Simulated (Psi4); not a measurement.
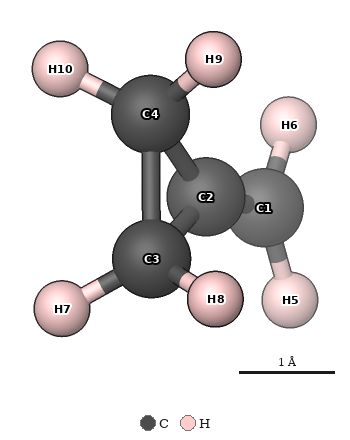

**Figure 1.** The input geometry (ball-and-stick view, seen at a tilt; atoms are numbered from 1 in the order of the input).

## Single-point calculation, with input and output: C₄H₆

- system: C₄H₆, SMILES C=C1CC1
- method: TPSS/def2-TZVPD, RKS (Psi4 1.11)

The geometry comes from this level: PBE0-D4/def2-TZVP.

**Input file (c4h6.inp)**
```
memory 1600 MB

molecule geom {
  0 1
  C     -1.246550     0.749310    -0.827290
  C     -0.267200     0.160900    -0.177320
  C      0.559730    -1.024530     0.014480
  C      0.756050     0.233700     0.858730
  H     -1.784520     0.237140    -1.617880
  H     -1.546990     1.765000    -0.593050
  H      0.122140    -1.892780     0.496620
  H      1.316520    -1.257730    -0.727620
  H      1.642590     0.831980     0.674530
  H      0.448240     0.197000     1.898790
  units angstrom
  symmetry c1
}

set basis def2-TZVPD
set puream true
set scf_type df
set dft_radial_points 50
set dft_spherical_points 194

E, wfn = energy("tpss", return_wfn=True)
```

Launched with:
```bash
psi4 -i c4h6.inp -o c4h6.out -n 1
```

**What the program printed**
```
Psi4 1.11 release

   => Loading Basis Set <=

    Name: DEF2-TZVPD
    Role: ORBITAL
    Keyword: BASIS

         ---------------------------------------------------------
                                   SCF
                              RKS Reference
                        1 Threads,   1525 MiB Core
         ---------------------------------------------------------

  ==> Geometry <==

    Molecular point group: c1
    Full point group: C1

    Geometry (in Angstrom), charge = 0, multiplicity = 1:

       Center              X                  Y                   Z               Mass
    ------------   -----------------  -----------------  -----------------  -----------------
         C           -1.206286658732     0.725030447413    -0.800565423241    12.000000000000
         C           -0.226936658732     0.136620447413    -0.150595423241    12.000000000000
         C            0.599993341268    -1.048809552587     0.041204576759    12.000000000000
         C            0.796313341268     0.209420447413     0.885454576759    12.000000000000
         H           -1.744256658732     0.212860447413    -1.591155423241     1.007825032230
         H           -1.506726658732     1.740720447413    -0.566325423241     1.007825032230
         H            0.162403341268    -1.917059552587     0.523344576759     1.007825032230
         H            1.356783341268    -1.282009552587    -0.700895423241     1.007825032230
         H            1.682853341268     0.807700447413     0.701254576759     1.007825032230
         H            0.488503341268     0.172720447413     1.925514576759     1.007825032230

  Running in c1 symmetry.

  Rotational constants: A =      0.65889  B =      0.23161  C =      0.18391 [cm^-1]
  Rotational constants: A =  19752.91342  B =   6943.48379  C =   5513.59584 [MHz]
  Nuclear repulsion =  109.841328026257159

  Charge       = 0
  Multiplicity = 1
  Electrons    = 30
  Nalpha       = 15
  Nbeta        = 15

  ==> Algorithm <==

  SCF Algorithm Type is DF.
  DIIS enabled.
  MOM disabled.
  Fractional occupation disabled.
  Guess Type is SAD.
  Energy threshold   = 1.00e-06
  Density threshold  = 1.00e-06
  Integral threshold = 1.00e-12

  ==> Primary Basis <==

  Basis Set: DEF2-TZVPD
    Blend: DEF2-TZVPD
    Number of shells: 82
    Number of basis functions: 202
    Number of Cartesian functions: 226
    Spherical Harmonics?: true
    Max angular momentum: 3

  ==> DFT Potential <==

   => LibXC <=

    Version 7.1.2

   => Composite Functional: TPSS <=

    TPSS Meta-GGA XC Functional

    Deriv               =              1
    GGA                 =           TRUE
    Meta                =           TRUE

    Exchange Hybrid     =          FALSE
    MP2 Hybrid          =          FALSE

   => Exchange Functionals <=

    1.0000   XC_MGGA_X_TPSS

   => Correlation Functionals <=

    1.0000   XC_MGGA_C_TPSS

   => LibXC Density Thresholds  <==

    XC_MGGA_C_TPSS:  1.00E-15
    XC_MGGA_X_TPSS:  1.00E-15

   => Molecular Quadrature <=

    Radial Scheme          =       TREUTLER
    Pruning Scheme         =           NONE
    Nuclear Scheme         =       TREUTLER

    Blocking Scheme        =         OCTREE
    BS radius alpha        =              1
    Pruning alpha          =              1
    Radial Points          =             50
    Spherical Points       =            194
    Total Points           =          94112
    Total Blocks           =            786
    Max Points             =            252
    Max Functions          =            200
    Weights Tolerance      =       1.00E-15

   => Loading Basis Set <=

    Name: (DEF2-TZVPD AUX)
    Role: JKFIT
    Keyword: DF_BASIS_SCF

  ==> Integral Setup <==

  DFHelper Memory: AOs need 0.133 GiB; user supplied 0.133 GiB.
  SCF_SUBTYPE=INCORE selected. In-core MEM_DF algorithm will be used.
  Using in-core AOs.

  ==> MemDFJK: Density-Fitted J/K Matrices <==

    J tasked:                   Yes
    K tasked:                    No
    wK tasked:                   No
    Memory [MiB]:               136
    Algorithm:                 Core
    Schwarz Cutoff:           1E-12
    Mask sparsity (%):       0.2451
    Fitting Condition:        1E-10

   => Auxiliary Basis Set <=

  Basis Set: (DEF2-TZVPD AUX)
    Blend: DEF2-UNIVERSAL-JKFIT
    Number of shells: 136
    Number of basis functions: 408
    Number of Cartesian functions: 476
    Spherical Harmonics?: true
    Max angular momentum: 4

  Cached 50.0% of DFT collocation blocks in 0.621 [GiB].

  Minimum eigenvalue in the overlap matrix is 4.2679693566E-06.
  Reciprocal condition number of the overlap matrix is 3.2218360252E-07.
    Using symmetric orthogonalization.

  ==> Pre-Iterations <==

  SCF Guess: Superposition of Atomic Densities via on-the-fly atomic UHF (no occupation information).

   -------------------------
    Irrep   Nso     Nmo
   -------------------------
     A        202     202
   -------------------------
    Total     202     202
   -------------------------

  ==> Iterations <==

                           Total Energy        Delta E     RMS |[F,P]|

   @DF-RKS iter SAD:  -155.53890640948418   -1.55539e+02   0.00000e+00
   @DF-RKS iter   1:  -155.47362420706955    6.52822e-02   5.17320e-03 ADIIS/DIIS
   @DF-RKS iter   2:  -154.29015156335805    1.18347e+00   8.49705e-03 ADIIS/DIIS
   @DF-RKS iter   3:  -155.99501006925735   -1.70486e+00   1.61270e-03 ADIIS/DIIS
   @DF-RKS iter   4:  -156.01045222193704   -1.54422e-02   1.38489e-03 ADIIS/DIIS
   @DF-RKS iter   5:  -156.05145029527878   -4.09981e-02   1.52996e-04 ADIIS/DIIS
   @DF-RKS iter   6:  -156.05180983164320   -3.59536e-04   8.50201e-05 DIIS
   @DF-RKS iter   7:  -156.05196124311468   -1.51411e-04   7.07471e-06 DIIS
   @DF-RKS iter   8:  -156.05196215582635   -9.12712e-07   1.41617e-06 DIIS
   @DF-RKS iter   9:  -156.05196220510453   -4.92782e-08   2.20979e-07 DIIS
  Energy and wave function converged.

  ==> Post-Iterations <==

   Electrons on quadrature grid:
      Ntotal   =   29.9998908364 ; deviation = -1.092e-04

    Orbital Energies [Eh]
    ---------------------

    Doubly Occupied:

       1A     -9.994209     2A     -9.993266     3A     -9.993177
       4A     -9.979848     5A     -0.806921     6A     -0.664508
       7A     -0.562503     8A     -0.490803     9A     -0.440651
      10A     -0.424267    11A     -0.393839    12A     -0.336729
      13A     -0.275868    14A     -0.258650    15A     -0.232221

    Virtual:

      16A     -0.027041    17A      0.003963    18A      0.026358
      19A      0.028553    20A      0.059925    21A      0.065502
      22A      0.067864    23A      0.088223    24A      0.098436
      25A      0.116515    26A      0.126211    27A      0.131093
      28A      0.137846    29A      0.155079    30A      0.155508
      31A      0.157093    32A      0.168523    33A      0.206029
      34A      0.207390    35A      0.217944    36A      0.220183
      37A      0.225658    38A      0.239435    39A      0.242067
      40A      0.252709    41A      0.266014    42A      0.267486
      43A      0.286511    44A      0.304470    45A      0.307432
      46A      0.311157    47A      0.311426    48A      0.311591
      49A      0.320143    50A      0.326432    51A      0.342221
      52A      0.342700    53A      0.347440    54A      0.351806
      55A      0.364201    56A      0.384161    57A      0.407752
      58A      0.411448    59A      0.412091    60A      0.413481
      61A      0.429710    62A      0.437981    63A      0.440050
      64A      0.453223    65A      0.468122    66A      0.480231
      67A      0.494307    68A      0.497085    69A      0.509735
      70A      0.560215    71A      0.576841    72A      0.585283
      73A      0.605222    74A      0.607398    75A      0.613259
      76A      0.621179    77A      0.640458    78A      0.643777
      79A      0.655493    80A      0.685194    81A      0.691630
      82A      0.692159    83A      0.702531    84A      0.711319
      85A      0.720141    86A      0.748226    87A      0.751690
      88A      0.766519    89A      0.787049    90A      0.874580
      91A      0.892899    92A      0.924767    93A      0.933827
      94A      0.989137    95A      1.013223    96A      1.039362
      97A      1.067772    98A      1.132818    99A      1.158636
     100A      1.161066   101A      1.193839   102A      1.201768
     103A      1.252085   104A      1.260270   105A      1.314592
     106A      1.343435   107A      1.350374   108A      1.413213
     109A      1.536923   110A      1.583476   111A      1.617831
     112A      1.684815   113A      1.726876   114A      1.773750
     115A      1.778158   116A      1.797235   117A      1.827566
     118A      1.844435   119A      1.844888   120A      1.857861
     121A      1.858517   122A      1.906792   123A      1.907168
     124A      1.912038   125A      1.969603   126A      2.016172
     127A      2.063376   128A      2.161858   129A      2.198074
     130A      2.213570   131A      2.219086   132A      2.249920
     133A      2.311891   134A      2.317054   135A      2.378444
     136A      2.415856   137A      2.482189   138A      2.499383
     139A      2.506002   140A      2.523554   141A      2.604884
     142A      2.616447   143A      2.660802   144A      2.672530
     145A      2.742068   146A      2.746176   147A      2.779706
     148A      2.788854   149A      2.808409   150A      2.836273
     151A      2.887668   152A      2.980701   153A      3.001237
     154A      3.005033   155A      3.007564   156A      3.037029
     157A      3.140436   158A      3.174005   159A      3.179101
     160A      3.214825   161A      3.229865   162A      3.242480
     163A      3.264583   164A      3.273198   165A      3.329788
     166A      3.348554   167A      3.348653   168A      3.382891
     169A      3.555066   170A      3.563378   171A      3.563950
     172A      3.642096   173A      3.646486   174A      3.653323
     175A      3.663166   176A      3.684904   177A      3.772882
     178A      3.829915   179A      3.868743   180A      3.972706
     181A      4.101911   182A      4.166935   183A      4.200518
     184A      4.263076   185A      4.274819   186A      4.353193
     187A      4.357362   188A      4.391910   189A      4.594463
     190A      4.654227   191A      4.684463   192A      4.790632
     193A      4.823575   194A      4.858350   195A      5.126264
     196A      5.149612   197A      5.293218   198A      5.322506
     199A     22.459715   200A     22.610766   201A     22.627713
     202A     23.460434

    Final Occupation by Irrep:
              A
    DOCC [    15 ]
    NA   [    15 ]
    NB   [    15 ]

  @DF-RKS Final Energy:  -156.05196220510453

   => Energetics <=

    Nuclear Repulsion Energy =            109.8413280262571590
    One-Electron Energy =                -425.6136175762326843
    Two-Electron Energy =                 183.7228345438285260
    DFT Exchange-Correlation Energy =     -24.0025071989575061
    Empirical Dispersion Energy =           0.0000000000000000
    VV10 Nonlocal Energy =                  0.0000000000000000
    Total Energy =                       -156.0519622051045303

Computation Completed

Properties will be evaluated at   0.000000,   0.000000,   0.000000 [a0]

Properties computed using the SCF density matrix

 Multipole Moments:

 ------------------------------------------------------------------------------------
     Multipole            Electronic (a.u.)      Nuclear  (a.u.)        Total (a.u.)
 ------------------------------------------------------------------------------------

 L = 1.  Multiply by 2.5417464519 to convert [e a0] to [Debye]
 Dipole X            :         -0.2828627            0.4120741            0.1292114
 Dipole Y            :          0.1707668           -0.2484925           -0.0777257
 Dipole Z            :         -0.1876598            0.2734950            0.0858352
 Magnitude           :                                                    0.1735066

 ------------------------------------------------------------------------------------

	total time  =         31 seconds =       0.52 minutes

    Psi4 run time: 0:00:30.67
```

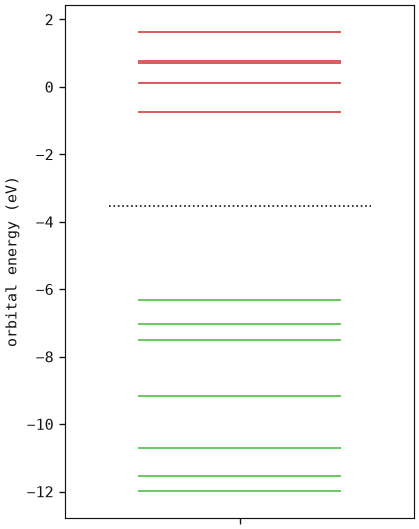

**Figure 2.** Orbital energies near the frontier; the dotted line parts filled from empty levels, and levels within 0.02 eV of each other stand side by side. Highest filled −6.32 eV, lowest empty −0.74 eV, 5.58 eV apart.

**Key numbers**

```csv
quantity,value
outcome,converged
total energy,−156.051962 hartree
basis functions,202
HOMO,−6.32 eV
LUMO,−0.74 eV
dipole moment,0.44 D
hardware,"1 thread of Intel Xeon @ 2.70GHz, 189 GiB of memory available, shared host"
wall time,32 s
peak memory,0.97 GiB
```
